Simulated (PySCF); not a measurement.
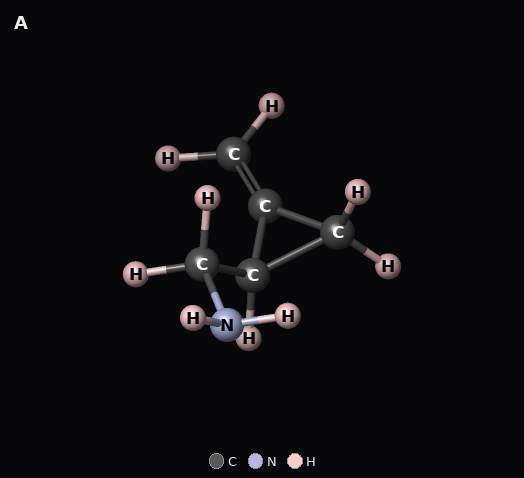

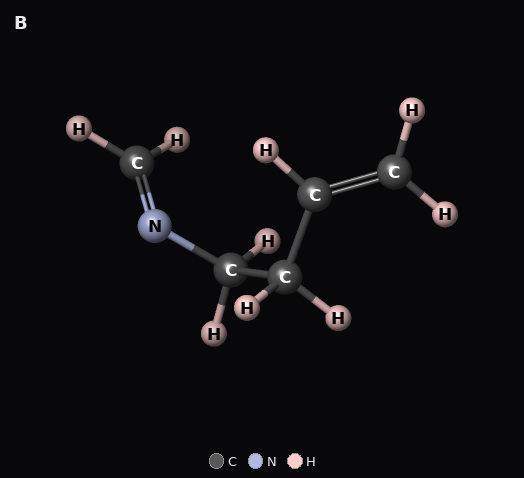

2 stationary structures of one formula. Geometries: PBE0-D3(BJ)/def2-SVP. Electronic energies: PBE0-D3(BJ)/def2-SVP (PySCF 2.14.0), without zero-point energy. No frequency run is at hand to confirm each as a minimum. Each is one conformer, not always the lowest.

### Which is lowest in energy, and by how much?

B is lowest; A lies 0.373 eV above it. A is `C=C1C[C@H]1CN`, B is `C=CCCN=C`.

Time and hardware: of two timed runs behind this (PBE0-D3(BJ)/def2-SVP geometry optimisation; inputs of 15 atoms), the shorter needed 23 s of wall time and the longer 44 s, on one thread (processor not recorded).
